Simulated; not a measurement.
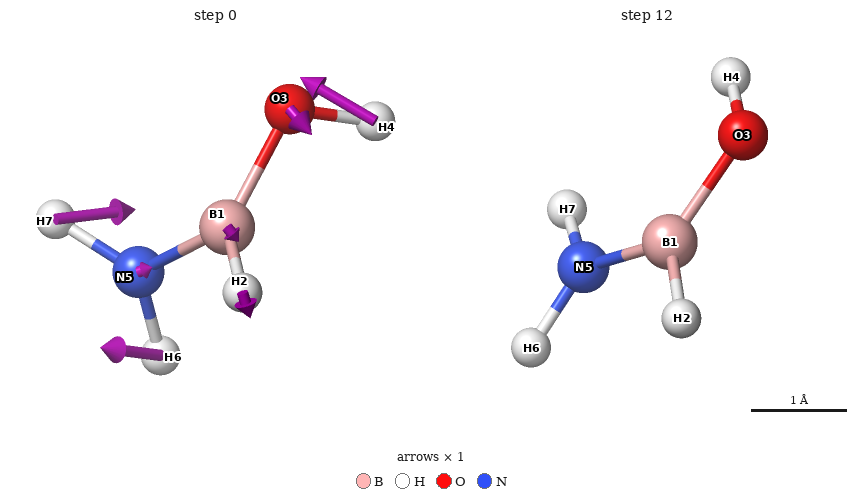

The structure of BNH$_{4}$O before (left) and after (right) a relaxation, at one scale. The purple arrows give the displacements, at their true length.

A ball-and-stick model, seen from a free direction.

The run prepares the start of a later molecular dynamics calculation, from a guessed geometry.

All numbers below come from RKS PBE0/def2-SVP.

The input:
```yaml
crystal:
  periodic: [false, false, false]
  atoms:
    - { symbol: B, position_ang: [0.0, 0.0, 0.0] }
    - { symbol: H, position_ang: [0.0, 0.0, 1.19] }
    - { symbol: O, position_ang: [1.2211, 0.0, -0.705] }
    - { symbol: H, position_ang: [1.5209, -0.9519, -0.8599] }
    - { symbol: "N", position_ang: [-1.3423, 0.0, -0.775] }
    - { symbol: H, position_ang: [-2.0112, -0.8164, -0.6764] }
    - { symbol: H, position_ang: [-1.5914, 0.8164, -1.4036] }
basis:
  gaussian: { orbitals: def2-SVP }
hamiltonian:
  xc: pbe0
relax:
  f_tol: 0.02
  max_steps: 40
output:
  orbitals: {}
```

Run as
```bash
dft run input.yaml --threads 1 --pin off --max-ram 2048MiB --backend cpu --events-out ev --progress --plain --runs-dir out
```

Q: What changed between the two?

A: After 12 geometry steps the energy has fallen by 1.707 eV. Largest force component: 2.9 eV/Å at the start, 0.0036 eV/Å at the end. H7 moves most after the best rigid fit: 0.98 Å. Largest moves by element: H 0.98 Å, O 0.38 Å, B 0.20 Å, N 0.17 Å. Near-neighbour distances that change, for instance: B1–N5 1.550 → 1.407 Å, N5–H6 1.060 → 1.010 Å, O3–H4 1.010 → 0.962 Å, B1–O3 1.410 → 1.365 Å. Bond angles that change, for instance: H6–N5–H7 120.0° → 113.5°, B1–N5–H7 120.0° → 125.1°, B1–O3–H4 109.5° → 113.9°. Among other motions, groups turn about B1–O3 by about 90°, B1–N5 by about 65°.

The PBE0/def2-SVP relaxation behind this (7 atoms in its input) took 22 s of wall time on one thread of Arm Neoverse V1, with a peak memory of 0.12 GiB. The host was shared with other jobs. The program was a development build.
